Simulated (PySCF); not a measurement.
## NMR shielding calculation, with input and output: BH$_{4}$O$_{3}$ (charge −1)

The run: NMR shielding calculation of BH$_{4}$O$_{3}$, charge −1. Method and program: GIAO PBE0/pcSseg-1 NMR shielding, non-relativistic, gas phase (PySCF 2.14.0).

The geometry comes from this level: PBE0-D3(BJ)/ma-def2-SVP. Figures and captions count atoms from 1; the log counts them from 0 in places.

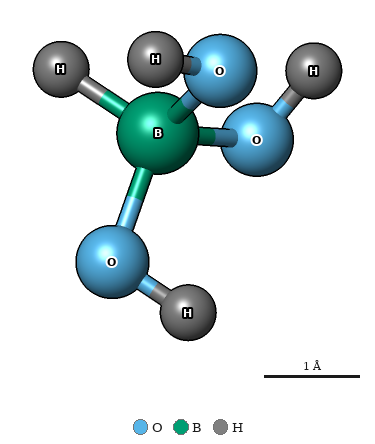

*The input geometry (ball-and-stick view, seen at an oblique angle).*

Bond lengths as drawn: B–H 1.27 Å, B–O 1.47 to 1.50 Å and H–O 0.96 Å.

### Input file
```
{"job": {"kind": "nmr", "xc": "PBE0", "basis": "pcSseg-1", "pop": false}, "charge": -1, "multiplicity": 1}
O     -0.980494    -1.135548     0.103665
B      0.001596    -0.100865     0.455674
O     -0.628543     1.230021     0.370538
O      1.153079    -0.056935    -0.503666
H     -1.415802    -0.808916    -0.691365
H      0.071420     1.828779     0.099040
H      1.621973    -0.888769    -0.411617
H      0.428002    -0.384353     1.615989
```

The first line tells a small driver script what to run in PySCF; the rest is the geometry in Å.

Launch command:
```bash
OMP_NUM_THREADS=1 python <driver script> task.json out
```

### What the program printed
```
coarse grid: 6824 points
cycle   1  E = -252.4695572685  dE =  3.658e-01  |g| = 1.157e+00  |ddm| = 2.231e+00
cycle   2  E = -252.2386247692  dE =  2.309e-01  |g| = 1.639e+00  |ddm| = 3.040e+00
cycle   3  E = -252.7215423605  dE = -4.829e-01  |g| = 4.895e-02  |ddm| = 1.983e+00
cycle   4  E = -252.7219291981  dE = -3.868e-04  |g| = 2.612e-02  |ddm| = 5.417e-02
cycle   5  E = -252.7220537104  dE = -1.245e-04  |g| = 9.323e-03  |ddm| = 2.838e-02
cycle   6  E = -252.7220673584  dE = -1.365e-05  |g| = 2.512e-03  |ddm| = 7.974e-03
cycle   7  E = -252.7220685555  dE = -1.197e-06  |g| = 2.815e-04  |ddm| = 2.279e-03
final grid: 66320 points
cycle   8  E = -252.7709505379  dE = -2.852e-05  |g| = 6.823e-03  |ddm| = 1.343e-02
cycle   9  E = -252.7709451821  dE =  5.356e-06  |g| = 8.794e-03  |ddm| = 9.415e-03
cycle  10  E = -252.7709578921  dE = -1.271e-05  |g| = 5.041e-04  |ddm| = 6.078e-03
cycle  11  E = -252.7709579387  dE = -4.659e-08  |g| = 1.386e-04  |ddm| = 6.732e-04
cycle  12  E = -252.7709579426  dE = -3.912e-09  |g| = 4.943e-05  |ddm| = 1.490e-04
cycle  13  E = -252.7709579430  dE = -3.962e-10  |g| = 1.142e-05  |ddm| = 3.763e-05
```

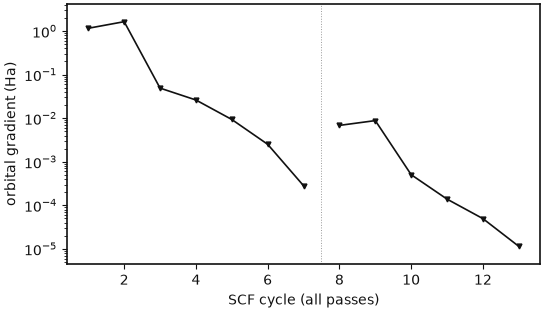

*Convergence of the self-consistent field: orbital gradient against the SCF cycle. The dotted line marks the change from a coarse to the final integration grid.*

The first 7 cycles use a coarse grid, the final grid takes over at cycle 8, and the field converges after 13 cycles in all.

```
converged SCF energy = -252.7709579430

GIAO shielding tensors (ppm)
atom      isotropic    diamagn.    paramagn.     s11        s22        s33       span
  0 O      257.508     390.121    -132.612    216.164    244.430    311.931     95.766
  1 B      101.086     184.815     -83.729     91.999    102.652    108.606     16.607
  2 O      270.673     390.573    -119.900    228.649    274.161    309.210     80.561
  3 O      252.482     391.767    -139.285    209.841    256.670    290.935     81.094
  4 H       32.600      33.328      -0.727     26.718     29.219     41.865     15.147
  5 H       32.539      33.725      -1.186     24.932     30.082     42.603     17.671
  6 H       32.952      33.630      -0.678     26.133     29.026     43.697     17.564
  7 H       27.953      30.393      -2.440     25.682     26.370     31.807      6.126
```

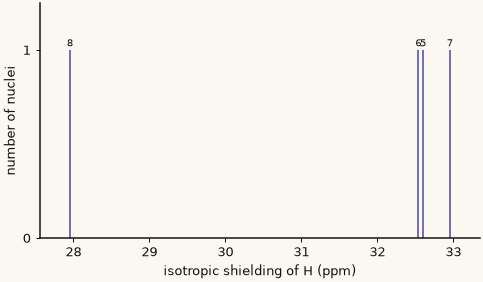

*Isotropic shieldings of the hydrogen nuclei in this fixed geometry, labelled by atom number; shielding grows to the right, so chemical shift grows to the left.*

The least shielded is H8 (28.0 ppm), the most shielded H7 (33.0 ppm).

### Summary

```tsv
quantity	value
outcome	converged
total energy	−252.770958 hartree
HOMO	−1.17 eV
LUMO	6.67 eV
isotropic shielding, O	252.5 to 270.7 ppm
isotropic shielding, B	101.1 ppm
isotropic shielding, H	28.0 to 33.0 ppm
hardware	1 CPU thread, shared host
wall time	3 s
peak memory	0.43 GiB
```

Hardware: one thread of Arm Neoverse V1. The machine was shared with other jobs.
